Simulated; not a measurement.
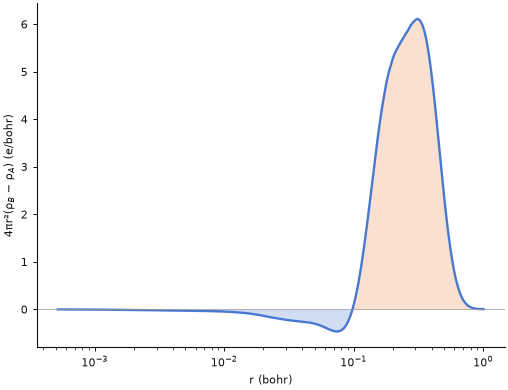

Two charge states of berkelium were computed: Bk⁴³⁺ in [Kr] 4d10 4f8 (open shells shared over both j by 2j + 1); Bk⁴⁵⁺ in [Kr] 4d10 4f6 (open shells shared over both j by 2j + 1). The calculation used the in-house radial solver at this level: Dirac Kohn-Sham, BLYP, spin-unpolarised, spherical densities, point nucleus.

The plot shows the radial density of run B less that of run A; on the logarithmic r axis, areas aren't charges.

Q: Assign A and B and describe the change of the density.

Answer: A is Bk⁴⁵⁺ in [Kr] 4d10 4f6 (open shells shared over both j by 2j + 1); B is Bk⁴³⁺ in [Kr] 4d10 4f8 (open shells shared over both j by 2j + 1). B holds 2.0 electrons more than A where the difference is positive (most at r = 0.31 bohr) and hardly less anywhere, a net change of +2. The energy of B less that of A is −4303 eV.

Timing: of two timed runs behind this, the shorter took 0.13 s of wall time and the longer 0.14 s, on one thread (processor not recorded).
